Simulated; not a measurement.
Geometry relaxation of Co3NiSi4 (part 1 of 3)

Co3NiSi4 (Pmm2, 8 atoms in the cell), computed with DFT PBE, scalar-relativistic, plane waves, PAW, spin-polarised.

The structure was made by a generator, so it may or may not be a known phase. Figures and captions count atoms from 1; the log counts them from 0 in places.

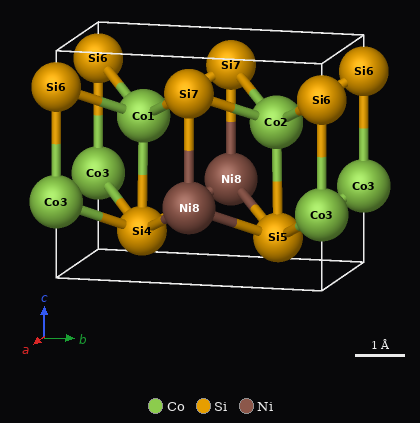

*The starting structure (ball-and-stick view of the cell of the calculation, seen slightly off an axis; atoms are numbered from 1 in the order of the input).*

Near neighbours in the crystal (not all of them lie inside the picture): Co has 6 Si at 2.31 to 2.39 Å; Si has 4 Co at 2.31 to 2.39 Å and 2 Ni at 2.35 to 2.37 Å; Si has 6 Co at 2.33 to 2.38 Å; Ni has 6 Si at 2.35 to 2.37 Å.

Results in brief

| quantity | value |
| --- | --- |
| outcome | converged |
| space group (tolerance 0.01 Å) | Pmm2 (25) |
| electrons treated | 85 |
| free energy | −23764.8018 eV |
| Fermi energy | 16.186 eV |
| gap on the k-point mesh | none (metallic) |
| net moment of the cell | 0.28 μB |
| integrated absolute moment | 1.13 μB |
| pressure | 6.01 GPa |
| final volume | 88.25 Å³ |
| largest force (length of the vector) at the end | 0.008 eV/Å |
| final cell | a = 3.341 Å, b = 5.579 Å, c = 4.734 Å, α = 90.00°, β = 90.00°, γ = 90.00° |
| hardware | 4 threads of AMD EPYC (Zen 3), 189 GiB of memory available, shared host |
| wall time | 15 min (CPU time 49 min) |
| peak memory | 1.4 GiB |

The cell is under a pressure of 6.0 GPa at this level, so it is not at its equilibrium volume.

The input
```yaml
crystal:
  lattice:
    - [3.326155755, 0.0, 0.0]
    - [0.0, 5.6189512971, 0.0]
    - [0.0, 0.0, 4.7219403193]
  atoms:
    - { symbol: Co, position: [0.5, 0.2497469027, 0.6649918441], spin: 0.41 }
    - { symbol: Co, position: [0.5, 0.7502530973, 0.6649918441], spin: 0.41 }
    - { symbol: Co, position: [0.0, 0.0, 0.3356936867], spin: -0.31 }
    - { symbol: Si, position: [0.5, 0.2436723219, 0.1583001535] }
    - { symbol: Si, position: [0.5, 0.7563276781, 0.1583001535] }
    - { symbol: Si, position: [0.0, 0.0, 0.8405460072] }
    - { symbol: Si, position: [0.0, 0.5, 0.83975859] }
    - { symbol: Ni, position: [0.0, 0.5, 0.3374177211], spin: -0.11 }
basis:
  ecutwfc: 420
kpoints:
  mp_grid: { grid: [12, 8, 8] }
hamiltonian:
  xc: pbe
scf:
  occupations: { method: gaussian, width: 0.1 }
output:
  forces: true
  stress: true
  eigenvalues: true
  populations: true
magnetization:
  spin_polarized: true
relax:
  adjacent_minimum: "off"
  f_tol: 0.01
  max_steps: 30
  cell: { stress_tol: 0.1, fix: [volume] }
```

Launch command:
```bash
dft run input.yaml --threads 4 --pin off --max-ram 8192MiB --backend cpu --events-out ev --progress --plain --runs-dir out
```

What the program printed
```
Engine: dft, x86_64-unknown-linux-gnu
Pseudopotentials: kind: paw
Pseudopotential: Co, paw, valence charge 17, recommended cutoff 420 eV (normal), Co.paw
Pseudopotential: Si, paw, valence charge 4, recommended cutoff 420 eV (normal), Si.paw
Pseudopotential: Ni, paw, valence charge 18, recommended cutoff 420 eV (normal), Ni.paw
Functional definition: PBE
  parameter kappa = 0.804
  parameter beta = 0.06672455060314922
  exchange = pbe_x(kappa = kappa, mu = beta*pi^2/3)
  correlation = pbe_c(beta = beta)
Crystal: 8 atoms, lattice volume = 88.251 Å³
Basis set: ecut = 420 eV, 1751 PW (Γ), exchange–correlation on 48×80×64 points (8 copies of the dense FFT grid, shifted against one another)
Bands: 52, of which v1, the nominal top of the filled ones, is band 43 counted from 1 (42 counted from 0)
Symmetry: 4 space group operations
Space group: Pmm2 (ITA 25), of the structure as read, at distance tolerance 4.5e-5 Å
Magnetic group: BNS 25.57 (UNI 155), of the structure as read, at distance tolerance 4.5e-5 Å
k-points: 175 of 768 (time reversal used)
Non-local potential: Co, projectors of the file, l = 0: 3, l = 1: 2, l = 2: 3, l = 3: 1
Non-local potential: Si, projectors of the file, l = 0: 2, l = 1: 2, l = 2: 2
Non-local potential: Ni, projectors of the file, l = 0: 3, l = 1: 2, l = 2: 3, l = 3: 1
PAW form: soft (Blöchl's): semilocal exchange-correlation on the pseudo side does not see the compensation charge
PAW one-centre angular grid: Co, 590 points (default); XC on 64 Gauss nodes
PAW one-centre angular grid: Si, 110 points (default); XC on 64 Gauss nodes
PAW one-centre angular grid: Ni, 590 points (default); XC on 64 Gauss nodes
Initial density: superposition of atomic densities (chi_scale 0.1, normalization cell)
Starting moments: Σ|m| = 1.24 μB on 4 of 8 sites
Initial wavefunctions: pseudopotential atomic-orbital guess
Functional: x = pbe(κ = 0.804, μ = 0.2195149727645171), c = pbe(β = 0.06672455060314922)
SCF iter   1: F=—  HF=-23759.346818 eV  |F-HF|=—  |Δ(HF+E_count)|=         —  Δρ=4.68e-2 (↑4.68e-2 ↓4.49e-2)  dr2=4.20e0  dr2_m=1.26e-1  M=0.232 μB ∫|m|=1.367 μB  β_m=0.30  ethr=3.10e-3  ⟨swp⟩=6.7  Hψ=68539  notcnv=0  defer=95
Mixer restart at iter 1: flushing history
preconditioner: auto → Kerker (q_TF=auto, 2.711 Å⁻¹)  [metal: Δε(μ)=0.002 eV  Ē_g=6.707 eV  σ=0.100 eV  W_gap=0.01  n_scr=34 (ndim 8)  ℏωp=28.8 eV  f_vac=0.000  D(μ)=7.16/eV (n_scr^D=74)]
spin=Collinear: Kerker preconditioning applied to the charge; magnetization (m = ρ↑ − ρ↓) channel mixes plain (no charge-response kernel on spin).
SCF iter   2: F=—  HF=-23758.322017 eV  |F-HF|=—  |Δ(HF+E_count)|=    1.02e0  Δρ=2.27e-2 (↑2.00e-2 ↓2.27e-2)  dr2=1.09e0  dr2_m=7.95e-2  M=0.264 μB ∫|m|=1.394 μB  β_m=0.31  ethr=3.10e-3  ⟨swp⟩=2.0  Hψ=29032  notcnv=0  defer=964
SCF iter   3: F=—  HF=-23760.751422 eV  |F-HF|=—  |Δ(HF+E_count)|=    2.43e0  Δρ=1.88e-2 (↑1.76e-2 ↓1.88e-2)  dr2=1.09e0  dr2_m=4.46e-2  M=0.267 μB ∫|m|=1.397 μB  β_m=0.43  ethr=1.28e-3  ⟨swp⟩=2.9  Hψ=27354  notcnv=0  defer=964
SCF iter   4: F=—  HF=-23763.682606 eV  |F-HF|=—  |Δ(HF+E_count)|=    2.93e0  Δρ=1.97e-2 (↑1.97e-2 ↓1.94e-2)  dr2=1.28e0  dr2_m=5.21e-3  M=0.290 μB ∫|m|=1.352 μB  β_m=0.55  ethr=1.28e-3  ⟨swp⟩=2.1  Hψ=27222  notcnv=0  defer=989
SCF iter   5: F=—  HF=-23764.855954 eV  |F-HF|=—  |Δ(HF+E_count)|=    1.17e0  Δρ=1.06e-2 (↑9.88e-3 ↓1.06e-2)  dr2=5.29e-1  dr2_m=2.54e-3  M=0.289 μB ∫|m|=1.308 μB  β_m=0.55  ethr=1.28e-3  ⟨swp⟩=2.9  Hψ=35946  notcnv=0  defer=1005
SCF iter   6: F=—  HF=-23764.787992 eV  |F-HF|=—  |Δ(HF+E_count)|=   6.80e-2  Δρ=6.02e-3 (↑6.02e-3 ↓5.94e-3)  dr2=5.58e-2  dr2_m=1.75e-3  M=0.305 μB ∫|m|=1.248 μB  β_m=0.77  ethr=6.22e-4  ⟨swp⟩=2.2  Hψ=27519  notcnv=0  defer=1041
SCF iter   7: F=—  HF=-23764.793911 eV  |F-HF|=—  |Δ(HF+E_count)|=         —  Δρ=5.57e-3 (↑3.41e-3 ↓5.57e-3)  dr2=3.10e-2  dr2_m=5.28e-3  M=0.327 μB ∫|m|=1.179 μB  β_m=0.77  ethr=6.56e-5  ⟨swp⟩=2.3  Hψ=29271  notcnv=0  defer=1041
Mixer restart at iter 7: flushing history
SCF iter   8: F=—  HF=-23764.806162 eV  |F-HF|=—  |Δ(HF+E_count)|=   1.23e-2  Δρ=6.03e-3 (↑6.03e-3 ↓4.02e-3)  dr2=4.68e-2  dr2_m=1.76e-3  M=0.341 μB ∫|m|=1.151 μB  β_m=0.61  ethr=3.64e-5  ⟨swp⟩=2.0  Hψ=34658  notcnv=0  defer=1042
SCF iter   9: F=—  HF=-23764.797709 eV  |F-HF|=—  |Δ(HF+E_count)|=   8.45e-3  Δρ=1.74e-3 (↑9.23e-4 ↓1.74e-3)  dr2=1.63e-3  dr2_m=1.07e-3  M=0.339 μB ∫|m|=1.149 μB  β_m=0.72  ethr=3.64e-5  ⟨swp⟩=2.0  Hψ=35988  notcnv=0  defer=1042
SCF iter  10: F=—  HF=-23764.798105 eV  |F-HF|=—  |Δ(HF+E_count)|=   3.96e-4  Δρ=1.19e-3 (↑1.19e-3 ↓1.02e-3)  dr2=2.43e-3  dr2_m=1.29e-4  M=0.343 μB ∫|m|=1.135 μB  β_m=0.57  ethr=1.92e-6  ⟨swp⟩=2.0  Hψ=33445  notcnv=0  defer=1042
SCF iter  11: F=—  HF=-23764.797701 eV  |F-HF|=—  |Δ(HF+E_count)|=   4.05e-4  Δρ=6.79e-4 (↑6.79e-4 ↓2.88e-4)  dr2=3.73e-4  dr2_m=7.07e-5  M=0.349 μB ∫|m|=1.125 μB  β_m=0.68  ethr=1.92e-6  ⟨swp⟩=2.0  Hψ=31993  notcnv=0  defer=1042
SCF iter  12: F=—  HF=-23764.797766 eV  |F-HF|=—  |Δ(HF+E_count)|=   6.56e-5  Δρ=4.04e-4 (↑4.04e-4 ↓3.56e-4)  dr2=3.31e-4  dr2_m=9.71e-6  M=0.351 μB ∫|m|=1.119 μB  β_m=0.62  ethr=4.39e-7  ⟨swp⟩=2.1  Hψ=24620  notcnv=0  defer=1042
SCF iter  13: F=—  HF=-23764.797738 eV  |F-HF|=—  |Δ(HF+E_count)|=   2.84e-5  Δρ=2.34e-4 (↑2.34e-4 ↓1.70e-4)  dr2=7.12e-5  dr2_m=4.71e-6  M=0.353 μB ∫|m|=1.116 μB  β_m=0.61  ethr=3.90e-7  ⟨swp⟩=2.0  Hψ=25046  notcnv=0  defer=1042
SCF iter  14: F=—  HF=-23764.797778 eV  |F-HF|=—  |Δ(HF+E_count)|=   4.07e-5  Δρ=7.62e-5 (↑6.88e-5 ↓7.62e-5)  dr2=6.56e-6  dr2_m=1.15e-6  M=0.353 μB ∫|m|=1.116 μB  β_m=0.80  ethr=8.38e-8  ⟨swp⟩=2.0  Hψ=24087  notcnv=0  defer=1042
SCF iter  15: F=—  HF=-23764.797779 eV  |F-HF|=—  |Δ(HF+E_count)|=   5.01e-7  Δρ=2.46e-5 (↑2.46e-5 ↓1.86e-5)  dr2=1.00e-6  dr2_m=5.36e-8  M=0.353 μB ∫|m|=1.116 μB  β_m=0.86  ethr=7.71e-9  ⟨swp⟩=2.0  Hψ=32592  notcnv=0  defer=1042
SCF iter  16: F=—  HF=-23764.797779 eV  |F-HF|=—  |Δ(HF+E_count)|=   1.40e-9  Δρ=4.00e-6 (↑4.00e-6 ↓2.41e-6)  dr2=1.39e-8  dr2_m=4.07e-9  M=0.353 μB ∫|m|=1.116 μB  β_m=0.93  ethr=1.18e-9  ⟨swp⟩=2.0  Hψ=24588  notcnv=0  defer=1042
SCF iter  17: F=—  HF=-23764.797779 eV  |F-HF|=—  |Δ(HF+E_count)|=   1.36e-8  Δρ=8.53e-6 (↑8.53e-6 ↓6.20e-6)  dr2=1.47e-7  dr2_m=2.33e-9  M=0.353 μB ∫|m|=1.116 μB  β_m=0.93  ethr=1.63e-11  ⟨swp⟩=2.0  Hψ=33144  notcnv=0  defer=1042
SCF iter  18: F=-23764.797779 eV  HF=-23764.797779 eV  |F-HF|=4.01e-8  |Δ(HF+E_count)|=   9.35e-9  Δρ=4.61e-6 (↑4.61e-6 ↓3.05e-6)  dr2=4.37e-8  dr2_m=8.27e-10  M=0.353 μB ∫|m|=1.116 μB  ethr=1.63e-11  ⟨swp⟩=8.7  Hψ=67173  notcnv=0
SCF 1 converged in 18 iterations: F = -23764.797779 eV  dr2 = 4.37e-8
  greatest PAW one-centre occupation: 1.001 electrons in one spin orbital (limit 2), on the Ni atom at site 7 (counted from 0), in its partial waves of l = 1
relax step   1: F+E_penalty+E_count = -23764.79777891 eV  Δ(F+E_penalty+E_count) = +0.000e0 eV  max|allowed force component| = 1.126e-1 eV/Å  Δτ_max = 0.0000 Å  P = +6.497 GPa  Ω = 88.251 Å³  fix = [volume]  reactions: volume +6.497 GPa  (18 SCF iters, dr2 threshold 1.00e-7 eV, accepted)
Initial density: handed on by an earlier stage of this run
Starting moments: Σ|m| = 1.24 μB on 4 of 8 sites; this step starts from the density that it was given
Initial wavefunctions: those handed on with the density
iter 1 solved again at ethr=9.09e-7 eV; its pass at ethr=3.10e-3 eV (dr2=7.73e-4 eV) is discarded
SCF iter   1: F=—  HF=-23764.800883 eV  |F-HF|=—  |Δ(HF+E_count)|=         —  Δρ=7.19e-4 (↑3.67e-4 ↓7.19e-4)  dr2=7.99e-4  dr2_m=1.31e-4  M=0.340 μB ∫|m|=1.116 μB  β_m=0.65  ethr=9.09e-7  ⟨swp⟩=2.0  Hψ=78950  notcnv=0  defer=1
preconditioner: auto → Kerker (q_TF=auto, 2.141 Å⁻¹)  [metal: Δε(μ)=0.007 eV  Ē_g=6.839 eV  σ=0.100 eV  W_gap=0.04  n_scr=10 (ndim 8)  ℏωp=28.8 eV  f_vac=0.000  D(μ)=4.85/eV (n_scr^D=42)]
spin=Collinear: Kerker preconditioning applied to the charge; magnetization (m = ρ↑ − ρ↓) channel mixes plain (no charge-response kernel on spin).
SCF iter   2: F=—  HF=-23764.800684 eV  |F-HF|=—  |Δ(HF+E_count)|=   1.99e-4  Δρ=5.14e-4 (↑5.14e-4 ↓2.11e-4)  dr2=1.97e-4  dr2_m=4.59e-5  M=0.337 μB ∫|m|=1.116 μB  β_m=0.53  ethr=9.09e-7  ⟨swp⟩=2.0  Hψ=25997  notcnv=0
SCF iter   3: F=—  HF=-23764.800735 eV  |F-HF|=—  |Δ(HF+E_count)|=   5.11e-5  Δρ=2.72e-4 (↑1.73e-4 ↓2.72e-4)  dr2=4.36e-5  dr2_m=3.18e-5  M=0.335 μB ∫|m|=1.118 μB  β_m=0.58  ethr=2.32e-7  ⟨swp⟩=2.0  Hψ=30463  notcnv=0
SCF iter   4: F=—  HF=-23764.800743 eV  |F-HF|=—  |Δ(HF+E_count)|=   7.81e-6  Δρ=2.17e-4 (↑2.17e-4 ↓1.16e-4)  dr2=3.05e-5  dr2_m=1.64e-5  M=0.332 μB ∫|m|=1.120 μB  β_m=0.79  ethr=5.12e-8  ⟨swp⟩=2.0  Hψ=31162  notcnv=0
SCF iter   5: F=—  HF=-23764.800777 eV  |F-HF|=—  |Δ(HF+E_count)|=   3.41e-5  Δρ=1.93e-4 (↑1.93e-4 ↓1.74e-4)  dr2=5.33e-5  dr2_m=7.02e-6  M=0.330 μB ∫|m|=1.123 μB  β_m=0.48  ethr=3.59e-8  ⟨swp⟩=2.0  Hψ=33174  notcnv=0
SCF iter   6: F=—  HF=-23764.800769 eV  |F-HF|=—  |Δ(HF+E_count)|=   8.12e-6  Δρ=9.72e-5 (↑8.55e-5 ↓9.72e-5)  dr2=6.79e-6  dr2_m=3.51e-6  M=0.328 μB ∫|m|=1.127 μB  β_m=0.76  ethr=3.59e-8  ⟨swp⟩=2.0  Hψ=33070  notcnv=0
SCF iter   7: F=—  HF=-23764.800770 eV  |F-HF|=—  |Δ(HF+E_count)|=   1.09e-6  Δρ=4.90e-5 (↑3.02e-5 ↓4.90e-5)  dr2=2.42e-6  dr2_m=4.53e-7  M=0.328 μB ∫|m|=1.128 μB  β_m=0.84  ethr=7.99e-9  ⟨swp⟩=2.0  Hψ=23763  notcnv=0
SCF iter   8: F=—  HF=-23764.800770 eV  |F-HF|=—  |Δ(HF+E_count)|=   4.10e-7  Δρ=1.63e-5 (↑1.63e-5 ↓1.21e-5)  dr2=4.01e-7  dr2_m=1.00e-8  M=0.327 μB ∫|m|=1.129 μB  β_m=0.71  ethr=2.85e-9  ⟨swp⟩=2.0  Hψ=32472  notcnv=0
SCF iter   9: F=—  HF=-23764.800770 eV  |F-HF|=—  |Δ(HF+E_count)|=   3.68e-8  Δρ=5.56e-6 (↑5.56e-6 ↓4.63e-6)  dr2=8.54e-8  dr2_m=2.29e-9  M=0.327 μB ∫|m|=1.129 μB  β_m=0.70  ethr=4.72e-10  ⟨swp⟩=2.0  Hψ=31892  notcnv=0
SCF iter  10: F=-23764.800770 eV  HF=-23764.800770 eV  |F-HF|=3.75e-7  |Δ(HF+E_count)|=   8.29e-8  Δρ=1.45e-5 (↑1.45e-5 ↓7.43e-6)  dr2=4.12e-7  dr2_m=1.28e-8  M=0.328 μB ∫|m|=1.128 μB  ethr=1.00e-10  ⟨swp⟩=2.0  Hψ=52518  notcnv=0
SCF 2 converged in 10 iterations: F = -23764.800770 eV  dr2 = 4.12e-7
relax step   2: F+E_penalty+E_count = -23764.80077012 eV  Δ(F+E_penalty+E_count) = -2.991e-3 eV  max|allowed force component| = 4.162e-2 eV/Å  Δτ_max = 0.0036 Å  P = +6.241 GPa  Ω = 88.251 Å³  fix = [volume]  reactions: volume +6.241 GPa  (10 SCF iters, dr2 threshold 8.00e-7 eV, accepted)
iter 1 solved again at ethr=6.15e-7 eV; its pass at ethr=3.10e-3 eV (dr2=5.23e-4 eV) is discarded
```
